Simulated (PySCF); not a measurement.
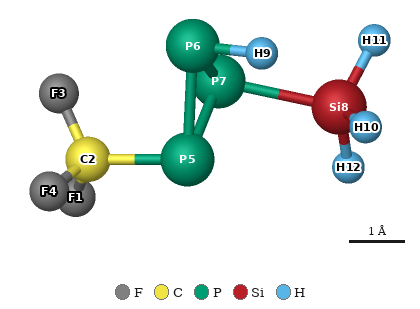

*The structure (ball-and-stick view, seen at a tilt; atoms are numbered from 1 in the order of the input).*

Bond lengths as drawn: C–F 1.34 Å, C–P 1.88 Å, H–P 1.40 Å, H–Si 1.46 to 1.47 Å, P–P 2.16 to 2.20 Å and P–Si 2.27 Å.

NMR shielding calculation, with input and output: CH₄F₃P₃Si

- system: CH₄F₃P₃Si, SMILES FC(F)(F)p1[pH]p1[SiH3]
- method: GIAO HSE06/STO-3G NMR shielding, non-relativistic, gas phase (PySCF 2.14.0)

The geometry comes from this level: GFN2-xTB. It belongs to a series of runs on one base structure; here: HSE06/STO-3G; conv 1e-11. Figures and captions count atoms from 1; the log counts them from 0 in places.

## The program's output
```
final grid: 115216 points
cycle   1  E = -1633.0018536338  dE =  5.479e-01  |g| = 7.215e-01  |ddm| = 4.631e+00
cycle   2  E = -1632.9731685361  dE =  2.869e-02  |g| = 8.330e-01  |ddm| = 2.019e+00
cycle   3  E = -1633.1721529250  dE = -1.990e-01  |g| = 7.928e-02  |ddm| = 1.128e+00
cycle   4  E = -1633.1746895133  dE = -2.537e-03  |g| = 3.540e-02  |ddm| = 2.288e-01
cycle   5  E = -1633.1752188049  dE = -5.293e-04  |g| = 6.673e-03  |ddm| = 7.479e-02
cycle   6  E = -1633.1752390023  dE = -2.020e-05  |g| = 1.135e-03  |ddm| = 1.611e-02
cycle   7  E = -1633.1752395089  dE = -5.066e-07  |g| = 4.225e-04  |ddm| = 3.007e-03
cycle   8  E = -1633.1752395213  dE = -1.242e-08  |g| = 1.631e-04  |ddm| = 1.118e-03
cycle   9  E = -1633.1752395917  dE = -7.035e-08  |g| = 1.636e-05  |ddm| = 3.675e-04
cycle  10  E = -1633.1752395918  dE = -1.251e-10  |g| = 5.143e-06  |ddm| = 3.951e-05
cycle  11  E = -1633.1752395918  dE = -2.274e-12  |g| = 1.113e-06  |ddm| = 1.096e-05
converged SCF energy = -1633.1752395918

GIAO shielding tensors (ppm)
atom      isotropic    diamagn.    paramagn.     s11        s22        s33       span
  0 F      382.986     454.051     -71.065    324.579    404.811    419.568     94.989
  1 C      128.610     258.135    -129.526    119.543    130.496    135.789     16.246
  2 F      379.618     455.025     -75.407    331.295    395.078    412.480     81.185
  3 F      384.186     452.056     -67.871    327.509    406.333    418.714     91.205
  4 P      644.200     960.050    -315.851    501.936    561.049    869.613    367.677
  5 P      716.898     957.821    -240.923    575.434    683.404    891.856    316.422
  6 P      730.383     959.460    -229.077    538.028    731.779    921.343    383.315
  7 Si     575.113     871.242    -296.129    515.132    576.312    633.895    118.762
  8 H       33.797      35.165      -1.368     26.938     30.372     44.081     17.143
  9 H       31.820      33.036      -1.215     27.331     30.676     37.453     10.121
 10 H       31.229      30.925       0.304     26.927     28.336     38.422     11.495
 11 H       31.091      31.697      -0.606     26.773     28.459     38.040     11.267
```

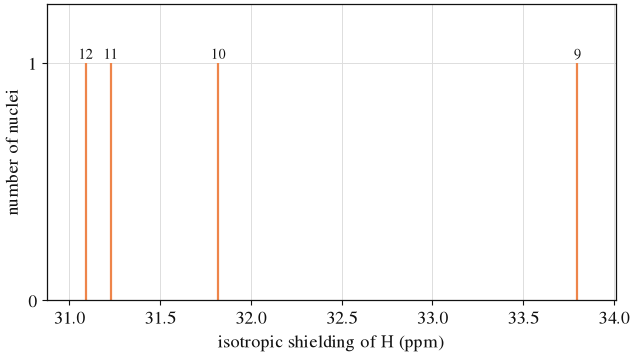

*Isotropic shieldings of the hydrogen nuclei in this fixed geometry, labelled by atom number; shielding grows to the right, so chemical shift grows to the left.*

The least shielded is H12 (31.1 ppm), the most shielded H9 (33.8 ppm).

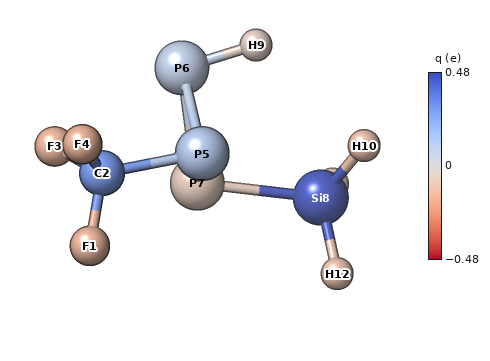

*IAO charges, as the colour of each atom (ball-and-stick view, seen at a tilt; atoms are numbered from 1 in the order of the input).*

By element: F −0.14, C +0.28, P −0.07 to +0.11, Si +0.46 and H −0.12 to −0.05 e.

The run was set up as follows.

## Input
```
{"job": {"kind": "nmr", "xc": "HSE06", "basis": "STO-3G", "pop": true, "scf": {"conv": 1e-11}}, "charge": 0, "multiplicity": 1}
F     -2.244513    -2.066372    -0.005115
C     -2.329276    -0.729664     0.001883
F     -2.570852    -0.351374    -1.260778
F     -3.421396    -0.415505     0.711623
P     -0.792930     0.033908     0.778170
P     -0.572279     1.611612    -0.685776
P      0.495400    -0.299028    -0.927910
Si     2.469685    -0.048551     0.168348
H      0.372574     2.296448     0.095646
H      2.387324     0.952905     1.239043
H      3.418993     0.378810    -0.859344
H      2.788467    -1.363874     0.718182
```

The first line tells a small driver script what to run in PySCF; the rest is the geometry in Å.

Command:
```bash
OMP_NUM_THREADS=1 python <driver script> task.json out
```

## Key numbers

- outcome: converged
- total energy: −1633.175240 hartree
- HOMO: −3.64 eV
- LUMO: 3.16 eV
- dipole moment: 2.06 D
- isotropic shielding, F: 379.6 to 384.2 ppm
- isotropic shielding, C: 128.6 ppm
- isotropic shielding, P: 644.2 to 730.4 ppm
- isotropic shielding, Si: 575.1 ppm
- isotropic shielding, H: 31.1 to 33.8 ppm
- hardware: 1 CPU thread, shared host
- wall time: 21 s
- peak memory: 0.56 GiB

Settings noted for this run: HSE06/STO-3G; conv 1e-11.

Hardware: one thread of Arm Neoverse N1. The machine was shared with other jobs.
